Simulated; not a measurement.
**C3H10OSi: molecular dynamics**

Purpose: to follow the molecule's vibrations and see whether its bonds hold. The start is relaxed first. Runs: 250 steps of 0.25 fs under a Langevin thermostat at 700 K; 250 steps of 0.5 fs under a Nosé-Hoover thermostat at 2000 K. SMILES of the start: CO[SiH](C)C.

All numbers below are computed with an electronic-structure code (RKS BHLYP/6-31G).

## Step 1: The structure to begin with

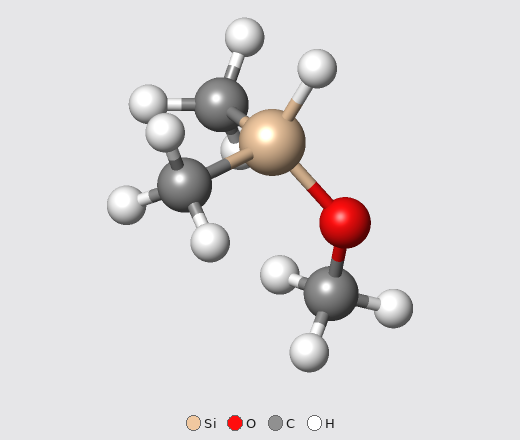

Start, viewed from a free direction; silicon light orange, oxygen red, carbon grey, hydrogen white.

Coordinates:

```xyz
15

Si    0.0000    0.0000    0.0000
O     0.0000    0.0000    1.6800
C    -1.1112   -0.3437    2.4945
H    -1.8140   -0.9775    1.9143
H    -0.7584   -0.9037    3.3856
H    -1.6313    0.5809    2.8212
H     1.3768    0.0000   -0.4862
C    -0.8808    1.5259   -0.6227
H    -1.9334    1.2723   -0.8671
H    -0.8624    2.3106    0.1622
H    -0.3704    1.9025   -1.5336
C    -0.8808   -1.5259   -0.6227
H    -1.3804   -2.0377    0.2261
H    -1.6409   -1.2332   -1.3768
H    -0.1449   -2.2146   -1.0879
```

## Step 2: Preparing the start

File input.yaml:

```yaml
crystal:
  periodic: [false, false, false]
  atoms:
    - { symbol: Si, position_ang: [0.0, 0.0, 0.0] }
    - { symbol: O, position_ang: [0.0, 0.0, 1.68] }
    - { symbol: C, position_ang: [-1.1112, -0.3437, 2.4945] }
    - { symbol: H, position_ang: [-1.814, -0.9775, 1.9143] }
    - { symbol: H, position_ang: [-0.7584, -0.9037, 3.3856] }
    - { symbol: H, position_ang: [-1.6313, 0.5809, 2.8212] }
    - { symbol: H, position_ang: [1.3768, 0.0, -0.4862] }
    - { symbol: C, position_ang: [-0.8808, 1.5259, -0.6227] }
    - { symbol: H, position_ang: [-1.9334, 1.2723, -0.8671] }
    - { symbol: H, position_ang: [-0.8624, 2.3106, 0.1622] }
    - { symbol: H, position_ang: [-0.3704, 1.9025, -1.5336] }
    - { symbol: C, position_ang: [-0.8808, -1.5259, -0.6227] }
    - { symbol: H, position_ang: [-1.3804, -2.0377, 0.2261] }
    - { symbol: H, position_ang: [-1.6409, -1.2332, -1.3768] }
    - { symbol: H, position_ang: [-0.1449, -2.2146, -1.0879] }
basis:
  gaussian: { orbitals: "6-31G" }
hamiltonian:
  xc: { name: BHLYP }
relax:
  f_tol: 0.02
  max_steps: 40
```

The run is started by

```bash
$ dft run input.yaml --threads 2 --pin off --max-ram 3072MiB --backend cpu --events-out ev --progress --plain --runs-dir out
```

The log of the run, cut to the lines that bear on the results:

```text
Warning: RAYON_NUM_THREADS=2 ignored (pool sized by the plan → 2); use --threads N
[...]
Functional definition: BHLYP
[...]
997 factors; integrals over basis functions are off by at most 1.6e-4 eV
[...]
mean field -13193.31595383 eV, -484.8454185524 hartree, gradient 4.7e-5 eV, S^2 0.000000; 0 other end points of the search recorded, 0 dependent functions left out
[...]
reference -13193.31610924 eV, -484.8454242636 hartree; 25, 25 occupied and 44, 44 virtual orbitals, 997 factors
relax step   1: F+E_penalty+E_count = -13193.31595383 eV  Δ(F+E_penalty+E_count) = +0.000e0 eV  max|allowed force component| = 1.154e0 eV/Å  Δτ_max = 0.0000 Å  (24 SCF iters, accepted)
[...]
relax step   3: F+E_penalty+E_count = -13193.58072655 eV  Δ(F+E_penalty+E_count) = -3.555e-2 eV  max|allowed force component| = 1.759e-1 eV/Å  Δτ_max = 0.0749 Å  (28 SCF iters, accepted)
[...]
relax step   5: F+E_penalty+E_count = -13193.60578771 eV  Δ(F+E_penalty+E_count) = +1.967e-3 eV  max|allowed force component| = 4.714e-1 eV/Å  Δτ_max = 0.1951 Å  (28 SCF iters, rejected (line search))
[...]
relax step   7: F+E_penalty+E_count = -13193.63286941 eV  Δ(F+E_penalty+E_count) = -1.173e-2 eV  max|allowed force component| = 7.917e-2 eV/Å  Δτ_max = 0.1000 Å  (28 SCF iters, accepted)
[...]
relax step   9: F+E_penalty+E_count = -13193.65060831 eV  Δ(F+E_penalty+E_count) = -9.978e-3 eV  max|allowed force component| = 2.654e-1 eV/Å  Δτ_max = 0.1043 Å  (28 SCF iters, accepted)
[...]
relax step  10: F+E_penalty+E_count = -13193.64845838 eV  Δ(F+E_penalty+E_count) = +2.150e-3 eV  max|allowed force component| = 3.396e-1 eV/Å  Δτ_max = 0.2000 Å  (28 SCF iters, rejected (line search))
[...]
relax step  11: F+E_penalty+E_count = -13193.66020309 eV  Δ(F+E_penalty+E_count) = -9.595e-3 eV  max|allowed force component| = 2.699e-2 eV/Å  Δτ_max = 0.1000 Å  (28 SCF iters, accepted)
[...]
997 factors; integrals over basis functions are off by at most 1.5e-4 eV
```

## Step 3: The log goes on: start relaxed

Output, continued, cut to the lines that bear on the results:

```text
mean field -13193.66329930 eV, -484.8581832631 hartree, gradient 2.4e-5 eV, S^2 0.000000; 0 other end points of the search recorded, 0 dependent functions left out
[...]
reference -13193.66345721 eV, -484.8581890663 hartree; 25, 25 occupied and 44, 44 virtual orbitals, 997 factors
relax step  12: F+E_penalty+E_count = -13193.66329930 eV  Δ(F+E_penalty+E_count) = -3.096e-3 eV  max|allowed force component| = 6.019e-2 eV/Å  Δτ_max = 0.1000 Å  (28 SCF iters, accepted)
[...]
relax step  18: F+E_penalty+E_count = -13193.66536975 eV  Δ(F+E_penalty+E_count) = -1.070e-4 eV  max|allowed force component| = 6.721e-3 eV/Å  Δτ_max = 0.0259 Å  (29 SCF iters, accepted)
[...]
relax step  19: F+E_penalty+E_count = -13193.66540911 eV  Δ(F+E_penalty+E_count) = -3.936e-5 eV  max|allowed force component| = 6.110e-3 eV/Å  Δτ_max = 0.0212 Å  (23 SCF iters, accepted)
[...]
Atom 5 at    -1.722502     0.525864     2.573102 Å, force     0.002896    -0.003238    -0.001286 eV/Å
Atom 6 at     1.398811     0.060590    -0.412693 Å, force     0.000595    -0.000520     0.000947 eV/Å
Atom 7 at    -0.963373     1.547302    -0.511040 Å, force     0.001347     0.001406     0.000644 eV/Å
Atom 8 at    -2.007434     1.506510    -0.209884 Å, force     0.000663    -0.000753     0.000064 eV/Å
Atom 9 at    -0.510484     2.417475    -0.044816 Å, force    -0.000075     0.001601     0.000354 eV/Å
Atom 10 at    -0.932887     1.685949    -1.589558 Å, force     0.000925    -0.000449    -0.000421 eV/Å
Atom 11 at    -0.843204    -1.544424    -0.851591 Å, force     0.005125     0.000798     0.001366 eV/Å
Atom 12 at    -1.887773    -1.644086    -0.567221 Å, force    -0.005933     0.000520     0.003263 eV/Å
Atom 13 at    -0.800127    -1.447969    -1.934133 Å, force    -0.000367     0.001293    -0.005836 eV/Å
Atom 14 at    -0.327793    -2.458650    -0.572493 Å, force     0.002766    -0.006110     0.001355 eV/Å
Dipole moment:    -0.422718     0.006946    -0.178823 e Å
```

Run time: 44 s. Hardware: 2 threads of Arm Neoverse V2, shared host; peak memory 0.16 GiB.

The steps of the relaxation:

```
step  energy from step 1 (eV)  largest force component (eV/Å)
   1                   0.0000                          1.1536
   2                  -0.2292                          0.6574
   3                  -0.2648                          0.1759
   4                  -0.2918                          0.2811
  5x                  -0.2898                          0.4714
   6                  -0.3052                          0.2204
   7                  -0.3169                          0.0792
   8                  -0.3247                          0.3247
   9                  -0.3347                          0.2654
 10x                  -0.3325                          0.3396
  11                  -0.3442                          0.0270
  12                  -0.3473                          0.0602
 13x                  -0.3466                          0.2166
 14x                  -0.3325                          0.4784
  15                  -0.3484                          0.0162
  16                  -0.3491                          0.0359
  17                  -0.3493                          0.0217
  18                  -0.3494                          0.0067
  19                  -0.3495                          0.0061
```

Step 1 is the start. 4 steps were tried and not accepted (marked x).

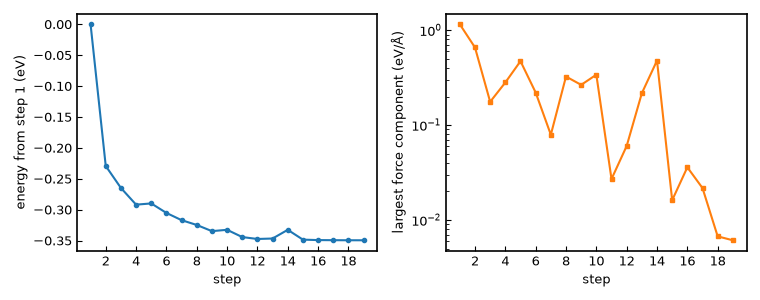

Energy and largest force along the relaxation.

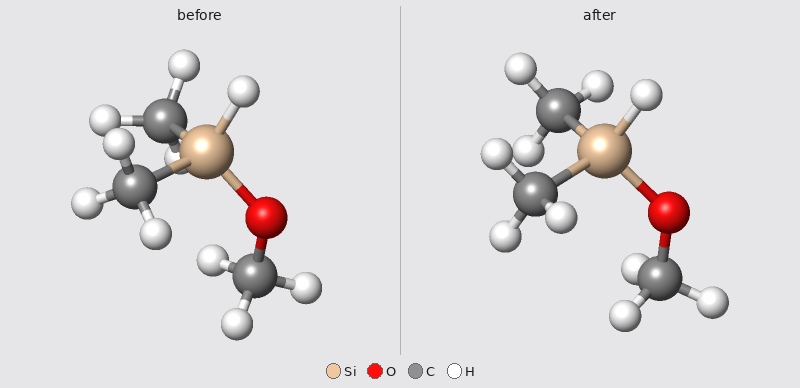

The structure before (left) and after (right), drawn at the same scale.

After: Bond lengths: Si1–O2 1.719 Å, O2–C3 1.425 Å, C3–H4 1.090 Å, C3–H5 1.083 Å, C3–H6 1.090 Å, Si1–H7 1.488 Å, Si1–C8 1.898 Å, C8–H9 1.087 Å, C8–H10 1.086 Å, C8–H11 1.088 Å, Si1–C12 1.898 Å, C12–H13 1.087 Å, C12–H14 1.088 Å, C12–H15 1.086 Å. Angles (14 of 25 angles, heavy atoms first): Si1–O2–C3 128.8°, O2–Si1–C8 110.8°, O2–Si1–C12 110.8°, C8–Si1–C12 110.2°, O2–Si1–H7 103.7°, H7–Si1–C8 110.6°, H7–Si1–C12 110.5°, O2–C3–H4 111.6°, O2–C3–H5 107.5°, O2–C3–H6 111.6°, Si1–C8–H9 111.6°, Si1–C8–H10 110.9°, Si1–C8–H11 110.1°, Si1–C12–H13 111.6°.

## Step 4: Run 1

250 steps of 0.25 fs under a Langevin thermostat at 700 K, from the relaxed start.

File input.yaml:

```yaml
crystal:
  periodic: [false, false, false]
  atoms:
    - { symbol: Si, position_ang: [-0.035417, -0.036736, -0.029793] }
    - { symbol: O, position_ang: [0.009719, -0.222443, 1.678867] }
    - { symbol: C, position_ang: [-1.075669, -0.350705, 2.592606] }
    - { symbol: H, position_ang: [-1.677945, -1.233331, 2.379419] }
    - { symbol: H, position_ang: [-0.656022, -0.449447, 3.586126] }
    - { symbol: H, position_ang: [-1.722502, 0.525864, 2.573102] }
    - { symbol: H, position_ang: [1.398811, 0.06059, -0.412693] }
    - { symbol: C, position_ang: [-0.963373, 1.547302, -0.51104] }
    - { symbol: H, position_ang: [-2.007434, 1.50651, -0.209884] }
    - { symbol: H, position_ang: [-0.510484, 2.417475, -0.044816] }
    - { symbol: H, position_ang: [-0.932887, 1.685949, -1.589558] }
    - { symbol: C, position_ang: [-0.843204, -1.544424, -0.851591] }
    - { symbol: H, position_ang: [-1.887773, -1.644086, -0.567221] }
    - { symbol: H, position_ang: [-0.800127, -1.447969, -1.934133] }
    - { symbol: H, position_ang: [-0.327793, -2.45865, -0.572493] }
basis:
  gaussian: { orbitals: "6-31G" }
hamiltonian:
  xc: { name: BHLYP }
md:
  timestep: 0.25
  n_steps: 250
  ensemble: nvt_langevin
  temperature: 700.0
  initial_velocities: maxwell_boltzmann
  seed: 616985
  friction: 0.005
```

The run is started by

```bash
$ dft run input.yaml --threads 2 --pin off --max-ram 3072MiB --backend cpu --events-out ev --progress --plain --runs-dir out
```

The log of the run, cut to the lines that bear on the results:

```text
Warning: RAYON_NUM_THREADS=2 ignored (pool sized by the plan → 2); use --threads N
[...]
[... 1 set-up line as earlier in the session ...]
[...]
996 factors; integrals over basis functions are off by at most 1.5e-4 eV
[...]
mean field -13193.66540806 eV, -484.8582607586 hartree, gradient 2.2e-5 eV, S^2 0.000000; 0 other end points of the search recorded, 0 dependent functions left out
[...]
reference -13193.66556485 eV, -484.8582665204 hartree; 25, 25 occupied and 44, 44 virtual orbitals, 996 factors
md step     0: t =     0.00 fs  T =   653.3 K  F+E_penalty+E_count = -13193.66540806 eV  E_kin = 1.266748 eV  (25 SCF iters)
[...]
md step    31: t =     7.75 fs  T =   202.1 K  F+E_penalty+E_count = -13192.82892352 eV  E_kin = 0.391825 eV  (24 SCF iters)
[...]
md step    62: t =    15.50 fs  T =   387.8 K  F+E_penalty+E_count = -13193.16082872 eV  E_kin = 0.751972 eV  (32 SCF iters)
[...]
md step    93: t =    23.25 fs  T =   381.1 K  F+E_penalty+E_count = -13193.06777427 eV  E_kin = 0.738827 eV  (25 SCF iters)
[...]
md step   123: t =    30.75 fs  T =   444.6 K  F+E_penalty+E_count = -13192.89035183 eV  E_kin = 0.861950 eV  (31 SCF iters)
md step   124: t =    31.00 fs  T =   450.5 K  F+E_penalty+E_count = -13192.91446112 eV  E_kin = 0.873570 eV  (32 SCF iters)
```

## Step 5: The output, continued: dynamics from the start

Output, continued, cut to the lines that bear on the results:

```text
md step   125: t =    31.25 fs  T =   464.7 K  F+E_penalty+E_count = -13192.93307900 eV  E_kin = 0.900963 eV  (32 SCF iters)
[...]
md step   156: t =    39.00 fs  T =   315.7 K  F+E_penalty+E_count = -13192.63778246 eV  E_kin = 0.612190 eV  (24 SCF iters)
[...]
md step   187: t =    46.75 fs  T =   498.4 K  F+E_penalty+E_count = -13193.05749564 eV  E_kin = 0.966400 eV  (29 SCF iters)
[...]
md step   218: t =    54.50 fs  T =   498.4 K  F+E_penalty+E_count = -13192.90481175 eV  E_kin = 0.966276 eV  (31 SCF iters)
[...]
md step   249: t =    62.25 fs  T =   373.5 K  F+E_penalty+E_count = -13192.60999925 eV  E_kin = 0.724217 eV  (24 SCF iters)
[...]
md step   250: t =    62.50 fs  T =   383.4 K  F+E_penalty+E_count = -13192.63661110 eV  E_kin = 0.743432 eV  (27 SCF iters)
Total energy: -13192.63677323 eV, -484.8204591257 hartree
[...]
Atom 5 at    -1.207271     0.713548     3.174708 Å, force     0.060519    -0.229626    -0.689893 eV/Å
Atom 6 at     1.320463     0.399199    -0.600566 Å, force    -0.306197    -0.666787     0.112782 eV/Å
Atom 7 at    -1.182762     1.487615    -0.721756 Å, force    -0.065875    -1.771545     2.135073 eV/Å
Atom 8 at    -2.179166     1.600526    -0.182857 Å, force     1.582447    -0.200474    -0.610317 eV/Å
Atom 9 at    -0.483915     2.284753    -0.451086 Å, force    -0.612855     0.154736    -0.459382 eV/Å
Atom 10 at    -1.379808     1.376003    -1.763095 Å, force     0.061178     0.397137    -0.794630 eV/Å
Atom 11 at    -0.651011    -1.831463    -0.820492 Å, force    -0.715703    -0.706767    -1.424280 eV/Å
Atom 12 at    -1.762765    -1.926292    -0.624092 Å, force     1.317465     0.185206    -0.068534 eV/Å
Atom 13 at    -0.578140    -1.771198    -1.982085 Å, force     0.081669    -0.407801     2.090967 eV/Å
Atom 14 at    -0.175971    -2.805540    -0.432654 Å, force    -0.466465     1.960241    -0.690486 eV/Å
Dipole moment:    -0.360532    -0.140834    -0.029211 e Å
```

It took 9.3 min on 2 threads of Arm Neoverse V2, shared host; peak memory 0.15 GiB.

## Step 6: The trajectory

The trajectory, every 10 steps (energies from step 0):

```
time (fs)  T (K)  potential energy change (meV/atom)
      0.0    653                                 0.0
      2.5    437                                28.7
      5.0    384                                30.1
      7.5    197                                55.8
     10.0    341                                38.4
     12.5    268                                50.8
     15.0    391                                36.0
     17.5    334                                44.9
     20.0    424                                32.6
     22.5    420                                32.7
     25.0    471                                31.7
     27.5    498                                39.4
     30.0    393                                56.6
     32.5    438                                55.5
     35.0    296                                80.6
     37.5    412                                59.9
     40.0    375                                65.0
     42.5    573                                36.5
     45.0    442                                50.8
     47.5    491                                40.6
     50.0    436                                55.3
     52.5    590                                38.3
     55.0    448                                58.5
     57.5    550                                49.2
     60.0    402                                69.7
     62.5    383                                68.6
```

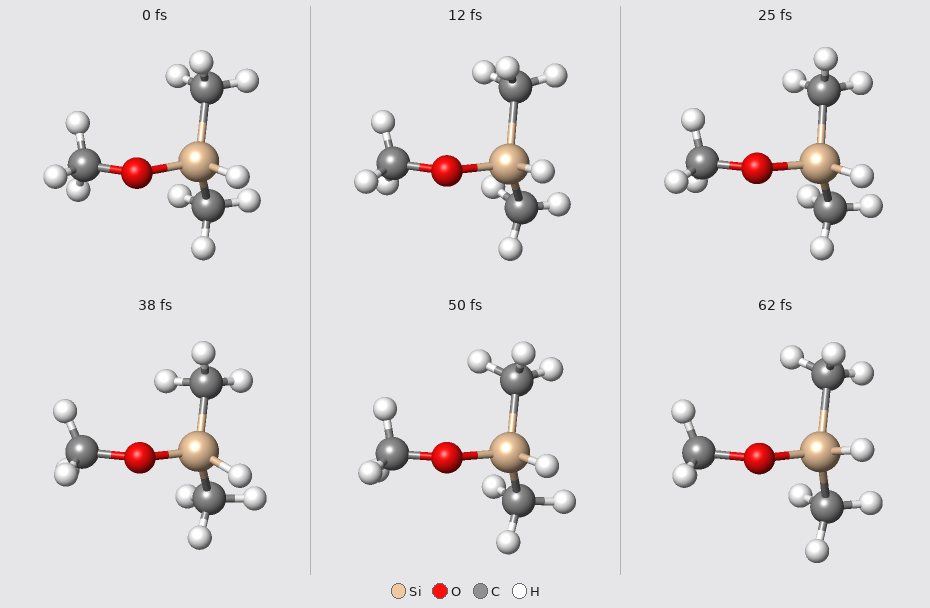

Six frames of the run, seen from a chosen angle. Sticks join atoms within a bonding distance in each frame.

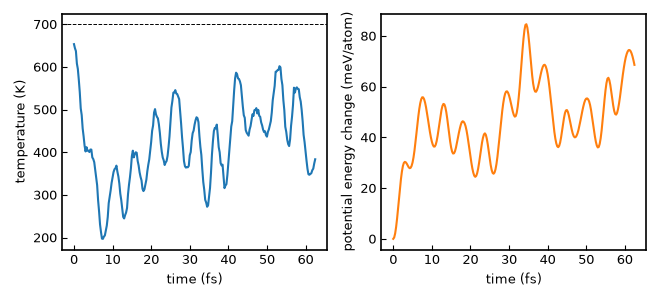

Traces against time; each panel has its own scale. The dashed line is the set temperature.

## Step 7: Snapshots as a file

Extended XYZ, with forces in eV/Å:

```xyz
15
time_fs=9.0 T=281 dE=0.7074
Si   -0.023   -0.086   -0.033   -0.184    1.150   -0.826
O     0.039   -0.177    1.678   -1.418   -0.100    0.709
C    -1.061   -0.303    2.652    0.581   -0.453   -1.253
H    -1.691   -1.181    2.395    0.263    0.789    0.281
H    -0.530   -0.490    3.554   -0.027   -0.174    0.810
H    -1.653    0.616    2.758    0.208   -0.372   -0.326
H     1.418    0.209   -0.223    0.052   -0.125   -0.473
C    -1.045    1.529   -0.530   -0.523    0.241    1.386
H    -2.103    1.665   -0.154    1.200   -0.774   -0.279
H    -0.479    2.291   -0.003    0.052    0.287    0.177
H    -1.068    1.881   -1.545    0.215   -0.537   -0.683
C    -0.821   -1.575   -0.907   -1.182    0.093   -1.391
H    -1.867   -1.354   -0.578    0.453   -0.834   -0.486
H    -0.853   -1.531   -2.080    0.351    0.096    2.489
H    -0.542   -2.594   -0.594   -0.040    0.713   -0.134
15
time_fs=17.8 T=314 dE=0.6898
Si   -0.021   -0.103   -0.053   -1.273    1.035    0.802
O    -0.014   -0.137    1.708    1.603   -0.477   -2.084
C    -0.970   -0.269    2.683   -3.722    0.318   -1.046
H    -1.762   -1.044    2.449    0.992    0.483    0.209
H    -0.559   -0.501    3.613    0.861   -0.289    1.341
H    -1.561    0.669    2.751    0.403   -0.394    0.336
H     1.392    0.218   -0.347    0.177   -0.313   -0.158
C    -1.077    1.524   -0.512   -0.666   -2.040    0.767
H    -2.138    1.444   -0.055    1.896    0.285   -1.089
H    -0.512    2.292   -0.006   -0.226    0.562   -0.230
H    -1.078    1.617   -1.609   -0.283    0.363    0.665
C    -0.850   -1.611   -0.931   -0.436   -0.190   -1.109
H    -1.930   -1.522   -0.669    0.694   -0.034   -0.518
H    -0.735   -1.528   -2.096   -0.234   -0.167    2.433
H    -0.567   -2.632   -0.602    0.215    0.858   -0.319
15
time_fs=26.8 T=536 dE=0.4427
Si   -0.035   -0.082   -0.058   -1.004   -0.249    0.086
O    -0.030   -0.120    1.645    0.669   -0.357    0.299
C    -0.946   -0.233    2.737   -0.326    0.243   -1.163
H    -1.679   -1.017    2.506   -0.047    0.404    0.314
H    -0.394   -0.516    3.607    0.303   -0.128    0.423
H    -1.426    0.743    2.915    0.003   -0.586   -0.066
H     1.361    0.005   -0.573    0.037   -0.123    0.289
C    -1.020    1.435   -0.479   -2.259    1.462   -1.881
H    -2.082    1.338   -0.111    1.225    0.090    0.119
H    -0.675    2.458   -0.253    0.170   -0.834    0.499
H    -1.210    1.505   -1.581    0.434   -0.340    0.635
C    -0.877   -1.625   -0.914    1.711    0.974   -1.185
H    -1.946   -1.748   -0.861   -0.121    0.024    0.354
H    -0.590   -1.548   -2.006   -0.446   -0.046    1.166
H    -0.321   -2.473   -0.539   -0.348   -0.534    0.112
15
time_fs=35.8 T=395 dE=1.0255
Si   -0.073   -0.059   -0.052    1.169   -2.467   -1.786
O    -0.019   -0.117    1.582   -1.133    0.101    3.249
C    -0.886   -0.199    2.765    2.695    0.106   -0.069
H    -1.645   -0.907    2.705   -1.101   -1.713   -0.731
H    -0.159   -0.533    3.510   -0.649    0.335    0.192
H    -1.412    0.684    3.096    0.607    0.874   -0.445
H     1.319   -0.225   -0.575    0.107    0.383    0.283
C    -1.005    1.380   -0.526   -0.814    1.773   -0.544
H    -1.880    1.172    0.068   -1.044    0.310   -0.399
H    -0.678    2.367   -0.174    0.198   -0.454   -0.593
H    -1.197    1.317   -1.607   -0.288    0.583    0.598
C    -0.825   -1.618   -0.896   -0.063    0.625    1.903
H    -1.836   -1.939   -0.820   -1.022    0.476    0.113
H    -0.542   -1.569   -1.887    0.402    0.198   -2.356
H    -0.286   -2.427   -0.491    0.935   -1.131    0.587
15
time_fs=44.8 T=446 dE=0.7595
Si   -0.082   -0.085   -0.087    1.060   -0.397    0.801
O    -0.026   -0.122    1.632    1.831   -0.417   -2.517
C    -0.775   -0.212    2.768    1.481    0.532    2.086
H    -1.499   -0.959    2.689   -1.665   -0.926    0.070
H    -0.139   -0.473    3.666   -0.483    0.229   -1.137
H    -1.130    0.776    2.931   -1.189    0.525    0.747
H     1.361   -0.122   -0.451    0.050    0.370   -0.002
C    -1.056    1.389   -0.597    1.291    0.747   -0.885
H    -1.938    1.301   -0.067   -1.969    0.292    1.428
H    -0.514    2.292   -0.310   -0.454    0.005   -0.279
H    -1.381    1.402   -1.629    0.502    0.123   -0.303
C    -0.739   -1.624   -0.869   -1.855   -0.340    2.943
H    -1.817   -1.784   -0.782    0.119    0.035    0.590
H    -0.615   -1.663   -1.865    1.114    0.057   -3.663
H    -0.221   -2.430   -0.401    0.166   -0.834    0.121
15
time_fs=53.5 T=599 dE=0.5617
Si   -0.054   -0.122   -0.126   -0.091    1.953    1.785
O     0.016   -0.133    1.627    0.389   -0.314   -1.005
C    -0.735   -0.211    2.816   -0.197    0.532    0.722
H    -1.563   -0.904    2.770    0.049   -0.746   -0.134
H    -0.058   -0.495    3.676   -0.891    0.530   -1.159
H    -1.260    0.744    3.004    0.746   -0.173    0.222
H     1.367    0.181   -0.446   -0.020   -0.055   -0.188
C    -1.142    1.428   -0.648    1.444    0.716    0.058
H    -2.049    1.657   -0.117   -0.462   -0.638    0.293
H    -0.526    2.323   -0.458    0.098   -0.437    0.215
H    -1.330    1.532   -1.705   -0.251   -0.578   -0.433
C    -0.682   -1.702   -0.846   -0.686   -1.037    1.803
H    -1.757   -1.655   -0.545    0.712   -0.692   -0.774
H    -0.534   -1.701   -1.895   -0.272   -0.114   -1.020
H    -0.208   -2.625   -0.419   -0.567    1.054   -0.386
15
time_fs=62.5 T=383 dE=1.0288
Si   -0.036   -0.116   -0.145   -1.253    1.109    0.701
O     0.085   -0.151    1.591   -1.100    0.259    1.171
C    -0.749   -0.225    2.851    0.999   -1.775   -1.425
H    -1.484   -1.092    2.786    0.739    1.496   -0.060
H     0.006   -0.520    3.581   -0.321    0.197    0.012
H    -1.207    0.714    3.175    0.060   -0.230   -0.690
H     1.321    0.399   -0.601   -0.306   -0.667    0.113
C    -1.183    1.488   -0.722   -0.066   -1.772    2.135
H    -2.179    1.601   -0.183    1.582   -0.201   -0.610
H    -0.484    2.285   -0.451   -0.613    0.155   -0.459
H    -1.380    1.376   -1.763    0.061    0.397   -0.795
C    -0.651   -1.831   -0.821   -0.716   -0.707   -1.424
H    -1.763   -1.926   -0.624    1.317    0.185   -0.069
H    -0.578   -1.771   -1.982    0.082   -0.408    2.091
H    -0.176   -2.805   -0.433   -0.467    1.960   -0.691
```

Reading of run 1. Against a set 700 K the second half averages 454 K with a spread of 81 K; 56 meV/atom has gone into potential energy, and a thermostat that acts over some 200 fs has not made it up in 62 fs. The bonds all hold.

(Part 1 of 2 ends here.)
